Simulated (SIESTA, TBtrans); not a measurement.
# Green-function transport: 13 atomic layers of GaAs(001), As-terminated, between Pd(100) leads (relaxed at zero bias, lead layers held)

Aim: how much does the transmission of 13 atomic layers of GaAs(001), As-terminated, between Pd(100) leads (relaxed at zero bias, lead layers held) hang on the level of theory, and what does each level cost? The current runs along the third cell vector; the first and last atoms are layers of the leads.

Program: SIESTA 5.4.2 and TBtrans 5.4.2. Level of theory: PBE, numerical atomic orbitals (DZP), PseudoDojo norm-conserving files converted to PSML; other levels are named step by step, in the first sound run; inputs show where later runs differ. Results are calculated unless marked as measured.

In doubt: a PseudoDojo file used here is known to give poor structures and forces, which bears on pressures, cells, forces and phonons.

### Step 1. Starting point

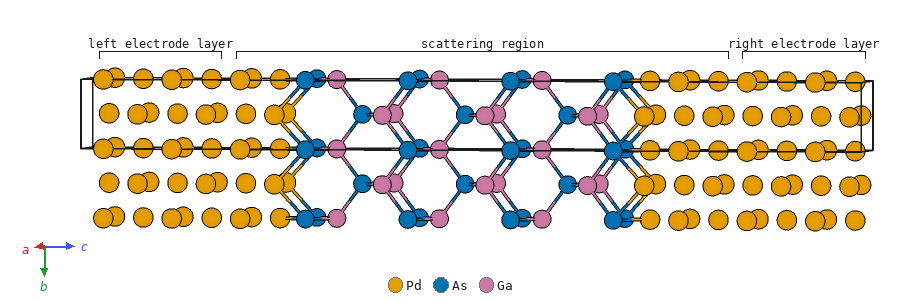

The cell as given, from the side, with the c axis across the page (palladium orange, arsenic blue, gallium pink). 1×2×1 cells are drawn. Some periodic images of atoms are drawn too.

The cell holds 39 atoms: 26 Pd, 7 As and 6 Ga. Cell: a = 3.940 Å, b = 3.940 Å, c = 44.945 Å, α = 90.0°, β = 90.0°, γ = 90.0°. Regions: left electrode layer, 8 atoms (8 Pd); scattering region, 23 atoms (10 Pd, 7 As and 6 Ga); right electrode layer, 8 atoms (8 Pd). The structure's axis is c.

### Step 2. Relaxation with the leads held

The cell was put together by a script, and a conductance hangs on how the channel binds, so the channel relaxes first, in a cell of fixed length. The input lists the atoms that are held; the electrode layers are among them, since they must match the electrode run.

The input, RELAX.fdf:

```
SystemLabel RELAX
NumberOfAtoms 39
NumberOfSpecies 3
%block ChemicalSpeciesLabel
  1 46 Pd
  2 33 As
  3 31 Ga
%endblock ChemicalSpeciesLabel
LatticeConstant 1.0 Ang
%block LatticeVectors
  3.940000 0.000000 0.000000
  0.000000 3.940000 0.000000
  0.000000 0.000000 44.945341
%endblock LatticeVectors
AtomicCoordinatesFormat Ang
%block AtomicCoordinatesAndAtomicSpecies
  0.000000 0.000000 0.985000 1
  1.970000 1.970000 0.985000 1
  1.970000 0.000000 2.955000 1
  0.000000 1.970000 2.955000 1
  0.000000 0.000000 4.925000 1
  1.970000 1.970000 4.925000 1
  1.970000 0.000000 6.895000 1
  0.000000 1.970000 6.895000 1
  0.000000 0.000000 8.865000 1
  1.970000 1.970000 8.865000 1
  1.970000 0.000000 10.835000 1
  0.000000 1.970000 10.835000 1
  0.000000 0.000000 12.622372 2
  1.970000 0.000000 14.099922 3
  1.970000 1.970000 15.577472 2
  0.000000 1.970000 17.055021 3
  0.000000 0.000000 18.532571 2
  1.970000 0.000000 20.010121 3
  1.970000 1.970000 21.487670 2
  0.000000 1.970000 22.965220 3
  0.000000 0.000000 24.442770 2
  1.970000 0.000000 25.920319 3
  1.970000 1.970000 27.397869 2
  0.000000 1.970000 28.875419 3
  0.000000 0.000000 30.352968 2
  1.970000 0.000000 32.140341 1
  0.000000 1.970000 32.140341 1
  0.000000 0.000000 34.110341 1
  1.970000 1.970000 34.110341 1
  1.970000 0.000000 36.080341 1
  0.000000 1.970000 36.080341 1
  0.000000 0.000000 38.050341 1
  1.970000 1.970000 38.050341 1
  1.970000 0.000000 40.020341 1
  0.000000 1.970000 40.020341 1
  0.000000 0.000000 41.990341 1
  1.970000 1.970000 41.990341 1
  1.970000 0.000000 43.960341 1
  0.000000 1.970000 43.960341 1
%endblock AtomicCoordinatesAndAtomicSpecies
XC.Functional GGA
XC.Authors PBE
PAO.BasisSize DZP
PAO.EnergyShift 0.01 Ry
PAO.SplitNorm 0.15
Mesh.Cutoff 200 Ry
ElectronicTemperature 1200 K
Spin non-polarized
MaxSCFIterations 100
SCF.MustConverge false
SCF.DM.Tolerance 0.001
SCF.H.Tolerance 0.01 eV
SCF.Mixer.Method Pulay
SCF.Mixer.Weight 0.1
SCF.Mixer.History 8
WriteMullikenPop 1
%block kgrid.MonkhorstPack
  4 0 0 0.0
  0 4 0 0.0
  0 0 1 0.0
%endblock kgrid.MonkhorstPack
Diag.ParallelOverK true
MD.TypeOfRun Broyden
MD.Steps 14
MD.MaxForceTol 0.1 eV/Ang
MD.MaxDispl 0.15 Ang
Geometry.Must.Converge false
WriteForces true
WriteMDXmol true
%block Geometry.Constraints
  atom [1 -- 8]
  atom [32 -- 39]
%endblock Geometry.Constraints
```

Command:

```
OMP_NUM_THREADS=1 mpirun -n 4 siesta RELAX.fdf > relax.out
```

What it wrote:

```text
[set-up: chosen lines alone; mixer, timer, moment and ruler lines and repeats of a warning are left out throughout]
                           *  WELCOME TO SIESTA  *
reinit: Reading from file RELAX.fdf
reinit: System Label: RELAX
Semicore shell(s) with  8 electrons included in the valence for Pd
Semicore shell(s) with 10 electrons included in the valence for As
Semicore shell(s) with 10 electrons included in the valence for Ga
%block PAO.Basis                 # Define Basis set
# WARNING: This information might be incomplete!
Pd                    5                    # Species label, number of l-shells
 n=4   0   1                         # n, l, Nzeta
   2.568
   1.000
 n=5   0   2                         # n, l, Nzeta
   7.504      5.540
   1.000      1.000
 n=4   1   1                         # n, l, Nzeta
   2.914
   1.000
 n=5   1   1                         # n, l, Nzeta
   7.504
   1.000
 n=4   2   2                         # n, l, Nzeta
   4.908      3.224
   1.000      1.000
As                    4                    # Species label, number of l-shells
 n=4   0   2                         # n, l, Nzeta
   4.878      3.442
   1.000      1.000
 n=4   1   2                         # n, l, Nzeta
   6.330      4.543
   1.000      1.000
 n=3   2   1                         # n, l, Nzeta
   2.547
   1.000
 n=4   2   1                         # n, l, Nzeta
   6.330
   1.000
Ga                    4                    # Species label, number of l-shells
 n=4   0   2                         # n, l, Nzeta
   5.761      4.135
   1.000      1.000
 n=4   1   2                         # n, l, Nzeta
   7.969      5.866
   1.000      1.000
 n=3   2   1                         # n, l, Nzeta
   3.094
   1.000
 n=4   2   1                         # n, l, Nzeta
   7.969
   1.000
%endblock PAO.Basis
siesta: System type = bulk
initatomlists: Number of atoms, orbitals, and projectors:     39   728   702
redata: Spin configuration                          = none
redata: Mesh Cutoff                                 =   200.0000 Ry
redata: Max. number of SCF Iter                     =      100
Total number of electrons:   651.000000
siesta: k-grid: Number of k-points = 11
  [ 1 -- 8 ]
  [ 32 -- 39 ]
                        Begin Broyden opt. move =      0
Attempting to read DM from file... Failed...
InitMesh: MESH = 36 x 36 x 384 = 497664
InitMesh: Mesh cutoff (required, used) =   200.000   201.741 Ry
[...]
iscf     Eharris(eV)        E_KS(eV)     FreeEng(eV)     dDmax    Ef(eV) dHmax(eV)
   scf:    1  -127656.363192  -128259.446203  -128261.010196  1.024152 -4.720482109.253374
   scf:    2   842890.553347   189910.771720   189909.464104 13.149650  1.144558**********
   scf:    3  -109135.301617  -127733.983824  -127735.183535 13.155626 -4.035409189.093578
   scf:    4  -128603.059471  -128455.650238  -128457.295441  0.228866 -4.613167 52.622147
   scf:    5  -128374.641953  -128438.375112  -128440.027392  0.079382 -4.636076 64.778931
   scf:    6  -128429.877887  -128450.850981  -128452.504784  0.028215 -4.637476 55.231116
   scf:    7  -128508.980053  -128487.670230  -128489.307202  0.048325 -4.646099 34.389933
   scf:    8  -128499.407323  -128498.285091  -128499.922794  0.039745 -4.656595 25.749615
   scf:    9  -128508.789467  -128506.759465  -128508.401392  0.030722 -4.665982 13.393909
   scf:   10  -128507.846140  -128507.771425  -128509.399000  0.035612 -4.696862 11.746168
   scf:   11  -128509.946595  -128509.541393  -128511.168788  0.017786 -4.706646  4.296354
   scf:   12  -128509.670426  -128509.624673  -128511.250082  0.006737 -4.712675  3.320983
[... 121 or more further cycles, with the geometry moves between them ...]
   scf:    5  -128510.758549  -128509.025398  -128510.575119  0.029524 -4.676086  8.903413
   scf:    6  -128509.377391  -128510.075621  -128511.624457  0.011757 -4.674938  1.828726
   scf:    7  -128510.119142  -128510.200980  -128511.752819  0.004823 -4.671207  1.824145
   scf:    8  -128510.234960  -128510.242093  -128511.794398  0.001929 -4.670717  0.990999
   scf:    9  -128510.259508  -128510.257635  -128511.810567  0.000956 -4.670271  0.181302
   scf:   10  -128510.258379  -128510.258862  -128511.811669  0.000446 -4.670458  0.056978
   scf:   11  -128510.258932  -128510.258988  -128511.811767  0.000173 -4.670434  0.043650
   scf:   12  -128510.259067  -128510.259040  -128511.811795  0.000089 -4.670443  0.025697
   scf:   13  -128510.259259  -128510.259179  -128511.811838  0.000349 -4.670483  0.038095
   scf:   14  -128510.259324  -128510.259274  -128511.811868  0.000226 -4.670521  0.016884
   scf:   15  -128510.259170  -128510.259240  -128511.811848  0.000064 -4.670506  0.033573
   scf:   16  -128510.259327  -128510.259297  -128511.811875  0.000119 -4.670527  0.005728
SCF Convergence by DM+H criterion
max |DM_out - DM_in|         :     0.0001194717
max |H_out - H_in|      (eV) :     0.0057282920
SCF cycle converged after 16 iterations
[...]
siesta: E_KS(eV) =          -128510.2593
[...]
Max    0.095628    constrained
[...]
outcoor: Relaxed atomic coordinates (Ang):
[...]
siesta: Final energy (eV):
siesta:  Band Struct. =  -19546.915712
siesta:       Kinetic =   56903.992115
siesta:       Hartree =  235920.525299
siesta:         Edftu =       0.000000
siesta:       Eso     =       0.000000
siesta:    Ext. field =       0.000000
siesta:         Exch. =  -21651.641404
siesta:         Corr. =   -1259.449863
siesta:     Bulk bias =       0.000000
siesta:   Exch.-corr. =  -22911.091268
siesta:  Ion-electron = -530655.018566
siesta:       Ion-ion =  132231.333123
siesta:       Ekinion =       0.000000
siesta: D3 dispersion =       0.000000
siesta:         Total = -128510.259297
siesta:         Fermi =      -4.670527
[...]
WARNING: BASIS_ENTHALPY and BASIS_HARRIS_ENTHALPY files are deprecated. They will be removed in future releases.
[...]
Job completed
Job completed
```

The job ended after 12 min (4 MPI ranks of Arm Neoverse V2, shared host; peak memory 1.5 GiB).

Relaxation path:

| step | energy less that of the first step (eV) |
| --- | --- |
| 1 | 0.0000 |
| 2 | -0.1774 |
| 3 | -0.4674 |
| 4 | -0.4625 |
| 5 | -0.4844 |

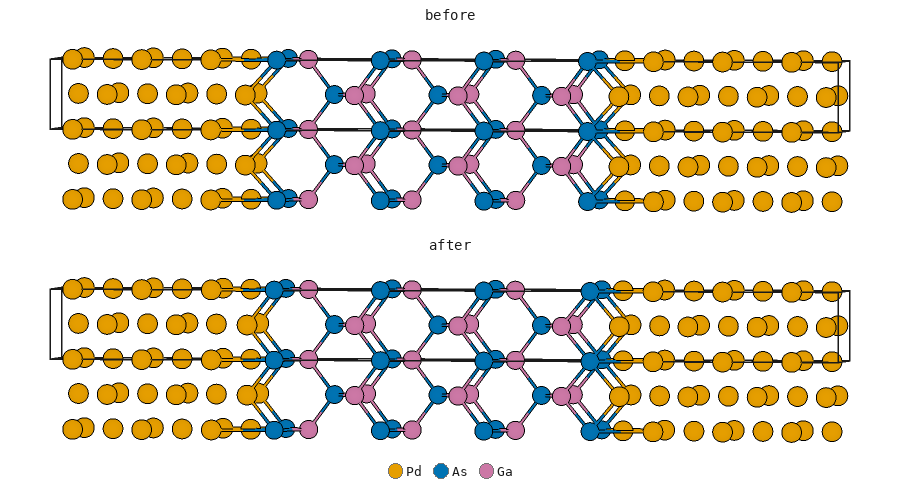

Before and after, at one scale.

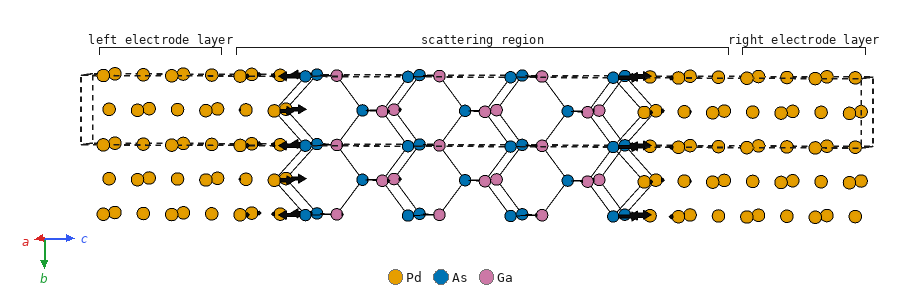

Displacements in the relaxation, exaggerated; the longest in the cell stands for 0.14 Å. 1×2×1 cells are drawn. Some periodic images of atoms are drawn too.

The atoms that moved most (Å):

| atom | dx | dy | dz | length |
| --- | --- | --- | --- | --- |
| As13 | 0.000 | 0.000 | -0.143 | 0.143 |
| As25 | 0.000 | 0.000 | 0.140 | 0.140 |
| Pd26 | 0.000 | 0.000 | -0.100 | 0.100 |
| Pd12 | 0.000 | 0.000 | 0.099 | 0.099 |
| Pd28 | 0.000 | 0.000 | -0.028 | 0.028 |
| Pd9 | 0.000 | 0.000 | 0.028 | 0.028 |
| Pd11 | 0.000 | 0.000 | -0.023 | 0.023 |
| Pd27 | 0.000 | 0.000 | 0.023 | 0.023 |

The relaxed structure:

```xyz
39
Lattice="3.9400 0.0000 0.0000 0.0000 3.9400 0.0000 0.0000 0.0000 44.9453" Properties=species:S:1:pos:R:3 pbc="T T T"
Pd    0.0000    0.0000    0.9850
Pd    1.9700    1.9700    0.9850
Pd    1.9700    0.0000    2.9550
Pd    0.0000    1.9700    2.9550
Pd    0.0000    0.0000    4.9250
Pd    1.9700    1.9700    4.9250
Pd    1.9700    0.0000    6.8950
Pd    0.0000    1.9700    6.8950
Pd    0.0000    0.0000    8.8931
Pd    1.9700    1.9700    8.8519
Pd    1.9700    0.0000   10.8121
Pd    0.0000    1.9700   10.9336
As    0.0000    0.0000   12.4797
Ga    1.9700    0.0000   14.1125
As    1.9700    1.9700   15.5884
Ga    0.0000    1.9700   17.0734
As    0.0000    0.0000   18.5406
Ga    1.9700    0.0000   20.0148
As    1.9700    1.9700   21.4862
Ga    0.0000    1.9700   22.9593
As    0.0000    0.0000   24.4343
Ga    1.9700    0.0000   25.9031
As    1.9700    1.9700   27.3902
Ga    0.0000    1.9700   28.8643
As    0.0000    0.0000   30.4934
Pd    1.9700    0.0000   32.0407
Pd    0.0000    1.9700   32.1632
Pd    0.0000    0.0000   34.0819
Pd    1.9700    1.9700   34.1246
Pd    1.9700    0.0000   36.0859
Pd    0.0000    1.9700   36.0738
Pd    0.0000    0.0000   38.0503
Pd    1.9700    1.9700   38.0503
Pd    1.9700    0.0000   40.0203
Pd    0.0000    1.9700   40.0203
Pd    0.0000    0.0000   41.9903
Pd    1.9700    1.9700   41.9903
Pd    1.9700    0.0000   43.9603
Pd    0.0000    1.9700   43.9603
```

Numbers from this step:

* free energy: -128511.8119 eV
* Fermi energy: -4.671 eV
* orbitals: 728
* largest force component on a free atom: 0.09563 eV/Å
* geometry steps: 6

The path lists 5 of the run's 6 geometries; the energy of the last one is missing from the table. From the first geometry to the last the energy changes by -0.479 eV.

### Step 3. Bulk run of the lead

This step: PBE, numerical atomic orbitals (DZP), PseudoDojo norm-conserving files converted to PSML; periodic bulk run (SIESTA 5.4.2).

System of this step: principal layer of the lead. The cell holds 8 atoms: 8 Pd. Its edges and angles: a = 3.940 Å, b = 3.940 Å, c = 7.880 Å, α = 90.0°, β = 90.0°, γ = 90.0°. The structure's axis is c.

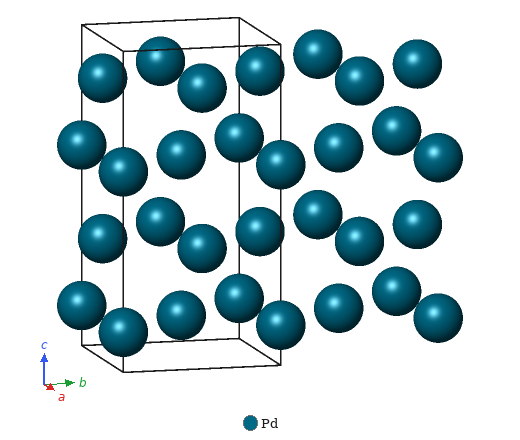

The cell of this step (palladium blue). 1×2×1 cells are drawn. Some periodic images of atoms are drawn too.

The half-infinite leads enter through self-energies, which come from the Hamiltonian of one bulk principal layer. This run also gives the lead's Fermi level, to which the junction is matched.

The input, ELEC.fdf:

```
SystemLabel ELEC
NumberOfAtoms 8
NumberOfSpecies 3
%block ChemicalSpeciesLabel
  1 46 Pd
  2 33 As
  3 31 Ga
%endblock ChemicalSpeciesLabel
LatticeConstant 1.0 Ang
%block LatticeVectors
  3.940000 0.000000 0.000000
  0.000000 3.940000 0.000000
  0.000000 0.000000 7.880000
%endblock LatticeVectors
AtomicCoordinatesFormat Ang
%block AtomicCoordinatesAndAtomicSpecies
  0.000000 0.000000 0.985000 1
  1.970000 1.970000 0.985000 1
  1.970000 0.000000 2.955000 1
  0.000000 1.970000 2.955000 1
  0.000000 0.000000 4.925000 1
  1.970000 1.970000 4.925000 1
  1.970000 0.000000 6.895000 1
  0.000000 1.970000 6.895000 1
%endblock AtomicCoordinatesAndAtomicSpecies
XC.Functional GGA
XC.Authors PBE
PAO.BasisSize DZP
PAO.EnergyShift 0.01 Ry
PAO.SplitNorm 0.15
Mesh.Cutoff 300 Ry
ElectronicTemperature 300 K
Spin non-polarized
MaxSCFIterations 200
SCF.MustConverge true
SCF.DM.Tolerance 0.0001
SCF.H.Tolerance 0.001 eV
SCF.Mixer.Method Pulay
SCF.Mixer.Weight 0.05
SCF.Mixer.History 10
WriteMullikenPop 1
%block kgrid.MonkhorstPack
  8 0 0 0.0
  0 8 0 0.0
  0 0 12 0.0
%endblock kgrid.MonkhorstPack
Diag.ParallelOverK true
TS.HS.Save true
TS.DE.Save true
```

Command:

```
OMP_NUM_THREADS=1 mpirun -n 4 siesta ELEC.fdf > periodic.lead.out
```

What it wrote:

```text
[set-up: chosen lines alone; mixer, timer, moment and ruler lines and repeats of a warning are left out throughout]
                           *  WELCOME TO SIESTA  *
reinit: Reading from file ELEC.fdf
reinit: System Label: ELEC
Semicore shell(s) with  8 electrons included in the valence for Pd
Semicore shell(s) with 10 electrons included in the valence for As
Semicore shell(s) with 10 electrons included in the valence for Ga
%block PAO.Basis                 # Define Basis set
# WARNING: This information might be incomplete!
Pd                    5                    # Species label, number of l-shells
 n=4   0   1                         # n, l, Nzeta
   2.568
   1.000
 n=5   0   2                         # n, l, Nzeta
   7.504      5.540
   1.000      1.000
 n=4   1   1                         # n, l, Nzeta
   2.914
   1.000
 n=5   1   1                         # n, l, Nzeta
   7.504
   1.000
 n=4   2   2                         # n, l, Nzeta
   4.908      3.224
   1.000      1.000
As                    4                    # Species label, number of l-shells
 n=4   0   2                         # n, l, Nzeta
   4.878      3.442
   1.000      1.000
 n=4   1   2                         # n, l, Nzeta
   6.330      4.543
   1.000      1.000
 n=3   2   1                         # n, l, Nzeta
   2.547
   1.000
 n=4   2   1                         # n, l, Nzeta
   6.330
   1.000
Ga                    4                    # Species label, number of l-shells
 n=4   0   2                         # n, l, Nzeta
   5.761      4.135
   1.000      1.000
 n=4   1   2                         # n, l, Nzeta
   7.969      5.866
   1.000      1.000
 n=3   2   1                         # n, l, Nzeta
   3.094
   1.000
 n=4   2   1                         # n, l, Nzeta
   7.969
   1.000
%endblock PAO.Basis
siesta: System type = bulk
initatomlists: Number of atoms, orbitals, and projectors:      8   152   144
redata: Spin configuration                          = none
redata: Mesh Cutoff                                 =   300.0000 Ry
redata: Max. number of SCF Iter                     =      200
Total number of electrons:   144.000000
siesta: k-grid: Number of k-points = 424
Attempting to read DM from file... Failed...
InitMesh: MESH = 48 x 48 x 90 = 207360
InitMesh: Mesh cutoff (required, used) =   300.000   360.524 Ry
[...]
iscf     Eharris(eV)        E_KS(eV)     FreeEng(eV)     dDmax    Ef(eV) dHmax(eV)
   scf:    1   -29450.066745   -29485.292289   -29485.331885  0.466571 -4.824968  2.659064
   scf:    2   -29486.029108   -29485.668582   -29485.708199  0.018758 -4.911695  2.321378
   scf:    3   -29487.309479   -29486.851105   -29486.894308  0.125806 -5.512921  0.027051
   scf:    4   -29486.844147   -29486.848242   -29486.892102  0.005801 -5.543916  0.088212
   scf:    5   -29486.850481   -29486.850116   -29486.894755  0.006351 -5.534620  0.002425
   scf:    6   -29486.848281   -29486.849373   -29486.894194  0.002843 -5.549142  0.050518
   scf:    7   -29486.850560   -29486.850156   -29486.894755  0.002949 -5.534422  0.003205
   scf:    8   -29486.850127   -29486.850142   -29486.894756  0.000171 -5.535401  0.000379
mix: Pulay -- inversion failed, > SVD [rank/size] 4 / 7
   scf:    9   -29486.850152   -29486.850147   -29486.894757  0.000037 -5.535517  0.000171
SCF Convergence by DM+H criterion
max |DM_out - DM_in|         :     0.0000367673
max |H_out - H_in|      (eV) :     0.0001705823
SCF cycle converged after 9 iterations
[...]
siesta: E_KS(eV) =           -29486.8501
[...]
Max    0.006461    constrained
[...]
siesta: Final energy (eV):
siesta:  Band Struct. =   -4726.571936
siesta:       Kinetic =    9874.526635
siesta:       Hartree =    5747.681278
siesta:         Edftu =       0.000000
siesta:       Eso     =       0.000000
siesta:    Ext. field =       0.000000
siesta:         Exch. =   -4340.853594
siesta:         Corr. =    -261.008606
siesta:     Bulk bias =       0.000000
siesta:   Exch.-corr. =   -4601.862201
siesta:  Ion-electron =  -22291.705460
siesta:       Ion-ion =  -18215.490399
siesta:       Ekinion =       0.000000
siesta: D3 dispersion =       0.000000
siesta:         Total =  -29486.850147
siesta:         Fermi =      -5.535517
[...]
WARNING: BASIS_ENTHALPY and BASIS_HARRIS_ENTHALPY files are deprecated. They will be removed in future releases.
[...]
Mulliken Atomic Populations:
Atom #   charge [q] valence [e]  Species
     1     0.000000   18.000000  Pd
     2     0.000000   18.000000  Pd
     3     0.000000   18.000000  Pd
     4     0.000000   18.000000  Pd
     5    -0.000000   18.000000  Pd
     6    -0.000000   18.000000  Pd
     7    -0.000000   18.000000  Pd
     8    -0.000000   18.000000  Pd
--------------------
 Total    -0.000000
[...]
Job completed
Job completed
```

Elapsed: 26 s, on 4 MPI ranks; peak memory 0.9 GiB.

This step gave:

| Quantity | Value |
| --- | --- |
| free energy | -29486.8948 eV |
| Fermi energy | -5.536 eV |
| orbitals | 152 |
| largest coupling past the next principal layer | 0 eV |

SIESTA lists orbital radii in bohr. The longest on the lead's atoms, 7.50 bohr, is 3.97 Å, so two such orbitals overlap up to 7.94 Å; the nearest atoms of layers two apart are 10.05 Å apart. The projectors of the pseudopotentials let the Hamiltonian reach a little farther than the overlap.

A principal layer may touch only the next one. The stored Hamiltonian has no element past the next layer.

(Continued in part 2 of 3.)

[Logs are printed without paths, hosts, clocks, repeated set-up lines and the standing remarks that a program may print on its own settings, such as how far it seeks lower states.]

[Hosts, paths, dates, database ids (printed as entryN), source tags and the programs' standing remarks are cut or masked in the printed files.]

[The hand estimate by Mott's formula is printed only where it lies within 25 % of the full integral.]
